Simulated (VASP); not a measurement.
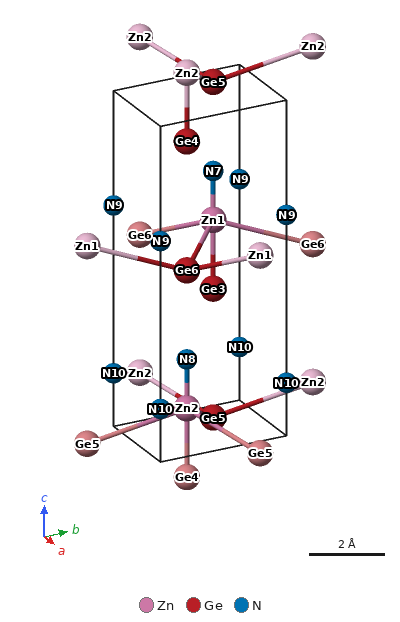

The structure as given in the input (ball-and-stick view of the cell of the calculation, seen slightly off an axis; neighbours outside the cell are drawn fainter; atoms are numbered from 1 in the order of the input).

Run report: ZnGe$_{2}$N$_{2}$, geometry relaxation (part 1 of 9)

System: ZnGe$_{2}$N$_{2}$ (10 atoms in the cell).
Method: Kohn-Sham DFT of a periodic cell, PBE, VASP PAW PBE potentials, recommended (VASP 6.6.1).

The structure was built on a prototype by a generator; it need not be a known phase. The run did not end well.

## OSZICAR
```
N       E                     dE             d eps       ncg     rms          rms(c)
DAV:   1     0.129337712834E+04    0.12934E+04   -0.45733E+04  1192   0.381E+03
DAV:   2     0.261603893658E+03   -0.10318E+04   -0.99548E+03   960   0.108E+03
DAV:   3     0.530592919730E+01   -0.25630E+03   -0.24789E+03  1044   0.275E+02
DAV:   4    -0.265080086697E+02   -0.31814E+02   -0.30198E+02  1132   0.101E+02
DAV:   5    -0.280714526733E+02   -0.15634E+01   -0.15469E+01  1068   0.224E+01    0.432E+01
RMM:   6    -0.320471150821E+02   -0.39757E+01   -0.46640E+01  1138   0.266E+01    0.301E+01
RMM:   7    -0.225975402333E+02    0.94496E+01   -0.10813E+01  1127   0.160E+01    0.185E+01
RMM:   8    -0.218713396952E+02    0.72620E+00   -0.58372E+00  1182   0.958E+00    0.261E+01
RMM:   9    -0.193791525081E+02    0.24922E+01   -0.18398E+00  1175   0.656E+00    0.755E+00
RMM:  10    -0.182895633387E+02    0.10896E+01   -0.12180E+00  1215   0.422E+00    0.265E+00
RMM:  11    -0.182441908323E+02    0.45373E-01   -0.26075E-01  1313   0.169E+00    0.157E+00
RMM:  12    -0.182217138232E+02    0.22477E-01   -0.13718E-01  1204   0.133E+00    0.743E-01
RMM:  13    -0.182191564863E+02    0.25573E-02   -0.35156E-02  1150   0.783E-01    0.229E-01
RMM:  14    -0.182206774332E+02   -0.15209E-02   -0.17540E-02  1187   0.313E-01    0.866E-02
RMM:  15    -0.182216415079E+02   -0.96407E-03   -0.86014E-03  1090   0.204E-01    0.966E-02
RMM:  16    -0.182220626598E+02   -0.42115E-03   -0.53206E-03   904   0.140E-01    0.281E-02
RMM:  17    -0.182224191455E+02   -0.35649E-03   -0.37368E-03   726   0.849E-02    0.206E-02
RMM:  18    -0.182226689615E+02   -0.24982E-03   -0.26271E-03   746   0.741E-02    0.955E-03
RMM:  19    -0.182228467506E+02   -0.17779E-03   -0.19308E-03   761   0.784E-02    0.117E-02
RMM:  20    -0.182229761691E+02   -0.12942E-03   -0.14060E-03   700   0.676E-02    0.837E-03
RMM:  21    -0.182230677664E+02   -0.91597E-04   -0.10544E-03   634   0.650E-02    0.810E-03
RMM:  22    -0.182231429355E+02   -0.75169E-04   -0.84515E-04   603   0.669E-02
   1 F= -.18223143E+02 E0= -.18148991E+02  d E =-.182231E+02
       N       E                     dE             d eps       ncg     rms          rms(c)
DAV:   1    -0.463585537281E+02   -0.28135E+02   -0.15968E+04  1132   0.135E+03    0.171E+02
RMM:   2     0.394416159351E+03    0.44077E+03   -0.13614E+03  1671   0.545E+02    0.141E+02
RMM:   3     0.451307055716E+03    0.56891E+02   -0.11743E+03  1652   0.243E+02    0.596E+01
RMM:   4     0.442566933005E+03   -0.87401E+01   -0.64809E+02  1683   0.142E+02    0.408E+01
RMM:   5     0.433400724750E+03   -0.91662E+01   -0.22336E+02  1710   0.683E+01    0.485E+01
RMM:   6     0.419993733630E+03   -0.13407E+02   -0.10346E+02  1760   0.386E+01    0.715E+01
RMM:   7     0.437601602557E+03    0.17608E+02   -0.74445E+01  1363   0.358E+01    0.426E+01
RMM:   8     0.434814844522E+03   -0.27868E+01   -0.21738E+01  1645   0.163E+01    0.475E+01
RMM:   9     0.433198711846E+03   -0.16161E+01   -0.11321E+01  1700   0.925E+00    0.509E+01
RMM:  10     0.428463262583E+03   -0.47354E+01   -0.16153E+01  1610   0.991E+00    0.570E+01
RMM:  11     0.426084842973E+03   -0.23784E+01   -0.18517E+01  1677   0.783E+00    0.613E+01
RMM:  12     0.430906276706E+03    0.48214E+01   -0.11230E+01  1511   0.989E+00    0.443E+01
RMM:  13     0.431350579630E+03    0.44430E+00   -0.86167E+00  1559   0.691E+00    0.439E+01
RMM:  14     0.430128481960E+03   -0.12221E+01   -0.44481E+00  1729   0.455E+00    0.459E+01
RMM:  15     0.430880883730E+03    0.75240E+00   -0.30730E+00  1682   0.317E+00    0.455E+01
RMM:  16     0.433532990238E+03    0.26521E+01   -0.18447E+00  1575   0.316E+00    0.416E+01
RMM:  17     0.435194128958E+03    0.16611E+01   -0.20005E+00  1660   0.327E+00    0.374E+01
RMM:  18     0.435039998777E+03   -0.15413E+00   -0.11612E+00  1661   0.230E+00    0.354E+01
RMM:  19     0.438468114260E+03    0.34281E+01   -0.10454E+01  1692   0.825E+00    0.189E+01
RMM:  20     0.437562792541E+03   -0.90532E+00   -0.16508E+01  1659   0.852E+00    0.100E+01
RMM:  21     0.436051530681E+03   -0.15113E+01   -0.12068E+01  1697   0.602E+00    0.801E+00
RMM:  22     0.434744026801E+03   -0.13075E+01   -0.98542E+00  1631   0.510E+00    0.795E+00
RMM:  23     0.434071964824E+03   -0.67206E+00   -0.69928E+00  1588   0.380E+00    0.923E+00
RMM:  24     0.433428916448E+03   -0.64305E+00   -0.45374E+00  1492   0.311E+00    0.107E+01
RMM:  25     0.434073255980E+03    0.64434E+00   -0.24165E+00  1449   0.224E+00    0.101E+01
RMM:  26     0.435273692516E+03    0.12004E+01   -0.13467E+00  1578   0.231E+00    0.789E+00
RMM:  27     0.435199725785E+03   -0.73967E-01   -0.60005E-01  1589   0.137E+00    0.763E+00
RMM:  28     0.435582458396E+03    0.38273E+00   -0.52978E-01  1520   0.148E+00    0.669E+00
RMM:  29     0.435708583545E+03    0.12613E+00   -0.49454E-01  1540   0.155E+00    0.610E+00
RMM:  30     0.435430351317E+03   -0.27823E+00   -0.26651E-01  1655   0.114E+00    0.743E+00
RMM:  31     0.435488728977E+03    0.58378E-01   -0.21548E-01  1510   0.844E-01    0.745E+00
RMM:  32     0.435468679756E+03   -0.20049E-01   -0.15449E-01  1332   0.668E-01    0.748E+00
RMM:  33     0.435650303537E+03    0.18162E+00   -0.23311E-01  1554   0.949E-01    0.742E+00
RMM:  34     0.435831636774E+03    0.18133E+00   -0.38914E-01  1502   0.113E+00    0.663E+00
RMM:  35     0.435798114008E+03   -0.33523E-01   -0.28260E-01  1325   0.869E-01    0.627E+00
RMM:  36     0.435819811428E+03    0.21697E-01   -0.25628E-01  1327   0.804E-01    0.573E+00
RMM:  37     0.435822610915E+03    0.27995E-02   -0.25915E-01  1308   0.773E-01    0.526E+00
RMM:  38     0.435844107266E+03    0.21496E-01   -0.28983E-01  1358   0.845E-01    0.471E+00
RMM:  39     0.435825240304E+03   -0.18867E-01   -0.27670E-01  1238   0.760E-01    0.428E+00
RMM:  40     0.435811722560E+03   -0.13518E-01   -0.25568E-01  1308   0.721E-01    0.387E+00
RMM:  41     0.435786049604E+03   -0.25673E-01   -0.22992E-01  1289   0.662E-01    0.356E+00
RMM:  42     0.435760632929E+03   -0.25417E-01   -0.17966E-01  1340   0.607E-01    0.330E+00
RMM:  43     0.435749575464E+03   -0.11057E-01   -0.17142E-01  1362   0.572E-01    0.294E+00
RMM:  44     0.435753049839E+03    0.34744E-02   -0.37090E-01  1550   0.989E-01    0.186E+00
RMM:  45     0.435711950947E+03   -0.41099E-01   -0.40185E-01  1490   0.906E-01    0.136E+00
RMM:  46     0.435672078930E+03   -0.39872E-01   -0.35192E-01  1402   0.799E-01    0.116E+00
RMM:  47     0.435644017355E+03   -0.28062E-01   -0.31069E-01  1416   0.735E-01    0.118E+00
RMM:  48     0.435630278630E+03   -0.13739E-01   -0.22897E-01  1282   0.599E-01    0.128E+00
RMM:  49     0.435642007782E+03    0.11729E-01   -0.14070E-01  1374   0.510E-01    0.124E+00
RMM:  50     0.435654699124E+03    0.12691E-01   -0.90700E-02  1343   0.443E-01    0.111E+00
RMM:  51     0.435657127941E+03    0.24288E-02   -0.60930E-02  1240   0.357E-01    0.105E+00
RMM:  52     0.435656606828E+03   -0.52111E-03   -0.47534E-02  1232   0.326E-01    0.101E+00
RMM:  53     0.435670870271E+03    0.14263E-01   -0.51941E-02  1403   0.427E-01    0.893E-01
RMM:  54     0.435675338395E+03    0.44681E-02   -0.91037E-02  1350   0.544E-01    0.970E-01
RMM:  55     0.435668765304E+03   -0.65731E-02   -0.72072E-02  1228   0.460E-01    0.108E+00
RMM:  56     0.435663204668E+03   -0.55606E-02   -0.57555E-02  1226   0.412E-01    0.115E+00
RMM:  57     0.435658796425E+03   -0.44082E-02   -0.41832E-02  1221   0.356E-01    0.122E+00
RMM:  58     0.435652314580E+03   -0.64818E-02   -0.46830E-02  1264   0.359E-01    0.141E+00
RMM:  59     0.435650821392E+03   -0.14932E-02   -0.33614E-02  1165   0.305E-01    0.140E+00
RMM:  60     0.435648614434E+03   -0.22070E-02   -0.27371E-02  1120   0.287E-01
   2 F= 0.43564861E+03 E0= 0.43566354E+03  d E =0.453872E+03
       N       E                     dE             d eps       ncg     rms          rms(c)
DAV:   1     0.703362007380E+02   -0.36531E+03   -0.17939E+04  1276   0.138E+03    0.200E+02
RMM:   2     0.142122546940E+03    0.71786E+02   -0.18580E+03  1547   0.335E+02    0.931E+01
RMM:   3     0.123184297127E+03   -0.18938E+02   -0.81507E+02  1506   0.190E+02    0.941E+01
RMM:   4     0.121106808196E+03   -0.20775E+01   -0.37249E+02  1595   0.104E+02    0.661E+01
RMM:   5     0.113498838929E+03   -0.76080E+01   -0.26691E+02  1597   0.823E+01    0.162E+01
RMM:   6     0.103015666605E+03   -0.10483E+02   -0.12233E+02  1587   0.462E+01    0.119E+01
RMM:   7     0.985858519896E+02   -0.44298E+01   -0.60139E+01  1700   0.267E+01    0.994E+00
RMM:   8     0.910303729852E+02   -0.75555E+01   -0.56618E+01  1636   0.212E+01    0.155E+01
RMM:   9     0.933242340877E+02    0.22939E+01   -0.46955E+01  1450   0.277E+01    0.775E+00
RMM:  10     0.917811422578E+02   -0.15431E+01   -0.23985E+01  1606   0.141E+01    0.682E+00
RMM:  11     0.887182081071E+02   -0.30629E+01   -0.21625E+01  1624   0.117E+01    0.872E+00
RMM:  12     0.901944859156E+02    0.14763E+01   -0.13047E+01  1507   0.975E+00    0.700E+00
RMM:  13     0.910549510045E+02    0.86047E+00   -0.11759E+01  1564   0.873E+00    0.494E+00
RMM:  14     0.904582282554E+02   -0.59672E+00   -0.70965E+00  1656   0.629E+00    0.478E+00
RMM:  15     0.905129173713E+02    0.54689E-01   -0.69943E+00  1566   0.637E+00    0.358E+00
RMM:  16     0.902828756471E+02   -0.23004E+00   -0.84873E+00  1547   0.701E+00    0.179E+00
RMM:  17     0.898193989129E+02   -0.46348E+00   -0.39715E+00  1536   0.482E+00    0.167E+00
RMM:  18     0.894780444715E+02   -0.34135E+00   -0.33125E+00  1598   0.389E+00    0.163E+00
RMM:  19     0.891839020420E+02   -0.29414E+00   -0.29763E+00  1563   0.351E+00    0.168E+00
RMM:  20     0.889525471437E+02   -0.23135E+00   -0.23534E+00  1442   0.320E+00    0.148E+00
RMM:  21     0.887706550045E+02   -0.18189E+00   -0.21078E+00  1489   0.281E+00    0.123E+00
RMM:  22     0.885917932715E+02   -0.17886E+00   -0.19476E+00  1521   0.262E+00    0.111E+00
RMM:  23     0.884256481076E+02   -0.16615E+00   -0.16464E+00  1462   0.233E+00    0.110E+00
RMM:  24     0.882656077618E+02   -0.16004E+00   -0.15480E+00  1468   0.219E+00    0.112E+00
RMM:  25     0.881177083959E+02   -0.14790E+00   -0.15291E+00  1489   0.223E+00    0.107E+00
RMM:  26     0.880063631939E+02   -0.11135E+00   -0.14114E+00  1500   0.237E+00    0.864E-01
RMM:  27     0.879026548425E+02   -0.10371E+00   -0.11969E+00  1455   0.202E+00    0.756E-01
RMM:  28     0.878036528363E+02   -0.99002E-01   -0.10364E+00  1417   0.184E+00    0.748E-01
RMM:  29     0.877079153218E+02   -0.95738E-01   -0.97537E-01  1367   0.173E+00    0.754E-01
RMM:  30     0.876325324937E+02   -0.75383E-01   -0.88186E-01  1480   0.169E+00    0.683E-01
RMM:  31     0.875617119998E+02   -0.70820E-01   -0.84419E-01  1456   0.166E+00    0.565E-01
RMM:  32     0.874853959483E+02   -0.76316E-01   -0.78010E-01  1349   0.152E+00    0.544E-01
RMM:  33     0.874186497874E+02   -0.66746E-01   -0.81817E-01  1525   0.161E+00    0.385E-01
RMM:  34     0.873432198533E+02   -0.75430E-01   -0.75139E-01  1392   0.150E+00    0.390E-01
RMM:  35     0.872724341139E+02   -0.70786E-01   -0.70131E-01  1363   0.140E+00    0.414E-01
RMM:  36     0.872040393681E+02   -0.68395E-01   -0.66304E-01  1346   0.136E+00    0.456E-01
RMM:  37     0.871402009937E+02   -0.63838E-01   -0.66088E-01  1461   0.139E+00    0.504E-01
RMM:  38     0.870535457068E+02   -0.86655E-01   -0.82813E-01  1593   0.166E+00    0.787E-01
RMM:  39     0.869971030202E+02   -0.56443E-01   -0.62684E-01  1387   0.140E+00    0.791E-01
RMM:  40     0.869403725675E+02   -0.56730E-01   -0.57067E-01  1312   0.127E+00    0.854E-01
RMM:  41     0.868899191569E+02   -0.50453E-01   -0.50627E-01  1122   0.120E+00    0.918E-01
RMM:  42     0.868460857707E+02   -0.43833E-01   -0.45417E-01  1134   0.113E+00    0.961E-01
RMM:  43     0.868143889130E+02   -0.31697E-01   -0.39056E-01  1230   0.109E+00    0.957E-01
RMM:  44     0.867601971998E+02   -0.54192E-01   -0.40569E-01  1298   0.113E+00    0.108E+00
RMM:  45     0.867215516554E+02   -0.38646E-01   -0.37959E-01  1174   0.107E+00    0.116E+00
RMM:  46     0.866925029059E+02   -0.29049E-01   -0.34000E-01  1134   0.999E-01    0.119E+00
RMM:  47     0.866679966134E+02   -0.24506E-01   -0.30523E-01  1176   0.974E-01    0.121E+00
RMM:  48     0.866391930593E+02   -0.28804E-01   -0.28820E-01  1016   0.950E-01    0.124E+00
RMM:  49     0.866172728665E+02   -0.21920E-01   -0.26586E-01  1158   0.908E-01    0.125E+00
RMM:  50     0.865870609855E+02   -0.30212E-01   -0.25883E-01  1119   0.904E-01    0.128E+00
RMM:  51     0.865648582999E+02   -0.22203E-01   -0.24532E-01  1102   0.890E-01    0.129E+00
RMM:  52     0.865492347850E+02   -0.15624E-01   -0.23654E-01  1338   0.920E-01    0.124E+00
RMM:  53     0.865236454434E+02   -0.25589E-01   -0.22257E-01  1147   0.857E-01    0.126E+00
RMM:  54     0.865024312073E+02   -0.21214E-01   -0.21463E-01   991   0.834E-01    0.128E+00
RMM:  55     0.864831619614E+02   -0.19269E-01   -0.20526E-01  1039   0.836E-01    0.129E+00
RMM:  56     0.864640582058E+02   -0.19104E-01   -0.19495E-01   977   0.821E-01    0.131E+00
RMM:  57     0.864411457792E+02   -0.22912E-01   -0.18844E-01  1037   0.829E-01    0.134E+00
RMM:  58     0.864217592075E+02   -0.19387E-01   -0.18414E-01   953   0.825E-01    0.137E+00
RMM:  59     0.864039824052E+02   -0.17777E-01   -0.17619E-01  1005   0.822E-01    0.140E+00
RMM:  60     0.863869120586E+02   -0.17070E-01   -0.17192E-01   957   0.791E-01
   3 F= 0.86386912E+02 E0= 0.86390948E+02  d E =0.104610E+03
       N       E                     dE             d eps       ncg     rms          rms(c)
DAV:   1    -0.283411819972E+02   -0.11475E+03   -0.15533E+04  1088   0.139E+03    0.943E+01
RMM:   2     0.652778950692E+02    0.93619E+02   -0.12412E+03  1675   0.348E+02    0.563E+01
RMM:   3     0.124160367328E+03    0.58882E+02   -0.62683E+02  1628   0.233E+02    0.386E+01
RMM:   4     0.154254364629E+03    0.30094E+02   -0.36545E+02  1503   0.830E+01    0.297E+01
RMM:   5     0.150845839829E+03   -0.34085E+01   -0.13922E+02  1491   0.422E+01    0.130E+01
RMM:   6     0.145192390721E+03   -0.56534E+01   -0.78603E+01  1527   0.279E+01    0.634E+00
RMM:   7     0.142224753429E+03   -0.29676E+01   -0.34533E+01  1599   0.167E+01    0.461E+00
RMM:   8     0.139954593847E+03   -0.22702E+01   -0.22069E+01  1705   0.110E+01    0.594E+00
RMM:   9     0.138022202077E+03   -0.19324E+01   -0.17465E+01  1643   0.924E+00    0.645E+00
RMM:  10     0.136224143581E+03   -0.17981E+01   -0.14765E+01  1670   0.782E+00    0.788E+00
RMM:  11     0.134592665689E+03   -0.16315E+01   -0.13038E+01  1723   0.641E+00    0.935E+00
RMM:  12     0.133288509049E+03   -0.13042E+01   -0.10715E+01  1725   0.578E+00    0.103E+01
RMM:  13     0.129138200229E+03   -0.41503E+01   -0.15854E+01  1512   0.687E+00    0.137E+01
RMM:  14     0.129348397513E+03    0.21020E+00   -0.95602E+00  1482   0.624E+00    0.130E+01
RMM:  15     0.128331918849E+03   -0.10165E+01   -0.80162E+00  1536   0.499E+00    0.141E+01
RMM:  16     0.127544789803E+03   -0.78713E+00   -0.66374E+00  1649   0.443E+00    0.145E+01
RMM:  17     0.126982542941E+03   -0.56225E+00   -0.54348E+00  1680   0.397E+00    0.151E+01
RMM:  18     0.126569501520E+03   -0.41304E+00   -0.44865E+00  1637   0.361E+00    0.156E+01
RMM:  19     0.126242302313E+03   -0.32720E+00   -0.37308E+00  1642   0.330E+00    0.160E+01
RMM:  20     0.126153352627E+03   -0.88950E-01   -0.31391E+00  1596   0.329E+00    0.161E+01
RMM:  21     0.126172909131E+03    0.19557E-01   -0.26661E+00  1596   0.287E+00    0.162E+01
RMM:  22     0.127357157058E+03    0.11842E+01   -0.20496E+00  1687   0.285E+00    0.159E+01
RMM:  23     0.127988780051E+03    0.63162E+00   -0.17693E+00  1691   0.256E+00    0.158E+01
RMM:  24     0.127805754396E+03   -0.18303E+00   -0.15421E+00  1655   0.217E+00    0.159E+01
RMM:  25     0.128318725212E+03    0.51297E+00   -0.13314E+00  1654   0.204E+00    0.158E+01
RMM:  26     0.128157723787E+03   -0.16100E+00   -0.11975E+00  1632   0.182E+00    0.159E+01
RMM:  27     0.128726329687E+03    0.56861E+00   -0.10481E+00  1635   0.181E+00    0.158E+01
RMM:  28     0.127681020037E+03   -0.10453E+01   -0.10297E+00  1538   0.171E+00    0.161E+01
RMM:  29     0.126687973391E+03   -0.99305E+00   -0.10863E+00  1601   0.172E+00    0.164E+01
RMM:  30     0.128290184536E+03    0.16022E+01   -0.79416E-01  1603   0.174E+00    0.162E+01
RMM:  31     0.121826956801E+03   -0.64632E+01   -0.30256E+00  1746   0.343E+00    0.179E+01
RMM:  32     0.119955819070E+03   -0.18711E+01   -0.29744E+00  1715   0.293E+00    0.189E+01
RMM:  33     0.119434604395E+03   -0.52121E+00   -0.14746E+00  1698   0.244E+00    0.193E+01
RMM:  34     0.119578745976E+03    0.14414E+00   -0.11016E+00  1669   0.206E+00    0.195E+01
RMM:  35     0.120416484487E+03    0.83774E+00   -0.75463E-01  1640   0.178E+00    0.195E+01
RMM:  36     0.125805643395E+03    0.53892E+01   -0.13308E+00  1741   0.267E+00    0.184E+01
RMM:  37     0.124535937728E+03   -0.12697E+01   -0.44272E-01  1656   0.158E+00    0.185E+01
RMM:  38     0.127744261323E+03    0.32083E+01   -0.10899E+00  1707   0.210E+00    0.177E+01
RMM:  39     0.129327983512E+03    0.15837E+01   -0.13971E+00  1678   0.214E+00    0.169E+01
RMM:  40     0.131419630805E+03    0.20916E+01   -0.15016E+00  1712   0.243E+00    0.161E+01
RMM:  41     0.130921379238E+03   -0.49825E+00   -0.78630E-01  1674   0.198E+00    0.159E+01
RMM:  42     0.130963468516E+03    0.42089E-01   -0.74908E-01  1621   0.170E+00    0.156E+01
RMM:  43     0.130604889704E+03   -0.35858E+00   -0.48134E-01  1510   0.147E+00    0.155E+01
RMM:  44     0.132393776884E+03    0.17889E+01   -0.11268E+00  1704   0.191E+00    0.148E+01
RMM:  45     0.134967573653E+03    0.25738E+01   -0.28720E+00  1718   0.279E+00    0.134E+01
RMM:  46     0.136435309273E+03    0.14677E+01   -0.32032E+00  1728   0.302E+00    0.123E+01
RMM:  47     0.131352398813E+03   -0.50829E+01   -0.13730E+00  1760   0.359E+00    0.137E+01
RMM:  48     0.131303329807E+03   -0.49069E-01   -0.48864E-01  1671   0.179E+00    0.140E+01
RMM:  49     0.132227810084E+03    0.92448E+00   -0.33663E-01  1629   0.129E+00    0.138E+01
RMM:  50     0.135740082527E+03    0.35123E+01   -0.23739E+00  1696   0.269E+00    0.122E+01
RMM:  51     0.136853452819E+03    0.11134E+01   -0.40475E+00  1681   0.283E+00    0.107E+01
RMM:  52     0.138582770248E+03    0.17293E+01   -0.46252E+00  1766   0.464E+00    0.897E+00
RMM:  53     0.137917474865E+03   -0.66530E+00   -0.25415E+00  1746   0.301E+00    0.868E+00
RMM:  54     0.137959628980E+03    0.42154E-01   -0.28229E+00  1691   0.259E+00    0.797E+00
RMM:  55     0.138387993899E+03    0.42836E+00   -0.42270E+00  1648   0.282E+00    0.669E+00
RMM:  56     0.138118854322E+03   -0.26914E+00   -0.28658E+00  1625   0.260E+00    0.604E+00
RMM:  57     0.134461877978E+03   -0.36570E+01   -0.10848E+02  1764   0.160E+01    0.596E+00
RMM:  58     0.127680136637E+03   -0.67817E+01   -0.70182E+01  1727   0.114E+01    0.972E+00
RMM:  59     0.126013894032E+03   -0.16662E+01   -0.35131E+01  1678   0.771E+00    0.117E+01
RMM:  60     0.123319767352E+03   -0.26941E+01   -0.26095E+01  1618   0.596E+00
   4 F= 0.12331977E+03 E0= 0.12332770E+03  d E =0.369329E+02
       N       E                     dE             d eps       ncg     rms          rms(c)
DAV:   1     0.839659588123E+02   -0.42048E+02   -0.53598E+03  1136   0.849E+02    0.359E+01
RMM:   2     0.116622773098E+03    0.32657E+02   -0.14958E+01  1258   0.356E+02    0.389E+01
```

Time and hardware: the PBE cell relaxation behind this (10 atoms in its input) was stopped at its time limit after 42 min of wall time on 2 MPI ranks of Intel Xeon Platinum 8488C (Sapphire Rapids). Command: `mpirun -np 2 vasp_std > vasp.out`. The host was shared, so the time is rough.
